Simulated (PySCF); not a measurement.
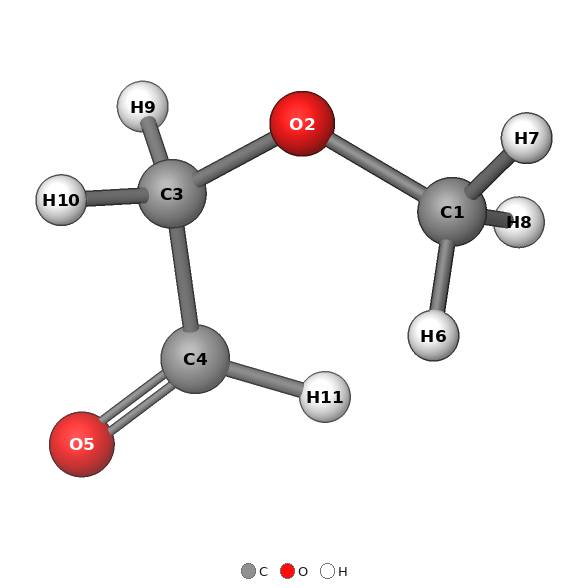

Geometry: an image of a reaction path computed with GFN2-xTB, not a minimum. Electric field gradients from the ground-state density, B3LYP/pcJ-1 (PySCF 2.14.0), non-relativistic apart from any core potentials.

Give the largest field-gradient component, the quadrupole coupling constant and the asymmetry for 17O at O2 (Q = −25.6 mb), 17O at O5 (Q = −25.6 mb), 2H at H6 (Q = 2.86 mb), 2H at H7 (Q = 2.86 mb), 2H at H8 (Q = 2.86 mb), 2H at H9 (Q = 2.86 mb).

| atom | V_zz (a.u.) | e²qQ/h (MHz) | η |
| --- | --- | --- | --- |
| O2 | 2.135 | −12.84 | 0.97 |
| O5 | −2.043 | 12.29 | 0.57 |
| H6 | 0.282 | 0.189 | 0.08 |
| H7 | 0.294 | 0.197 | 0.07 |
| H8 | 0.282 | 0.189 | 0.07 |
| H9 | 0.270 | 0.181 | 0.06 |

The B3LYP/pcJ-1 indirect spin-spin coupling run behind this (11 atoms in its input) needed 23 s on one thread of Arm Neoverse N1, with a peak memory of 0.8 GiB. The host was shared with other jobs.
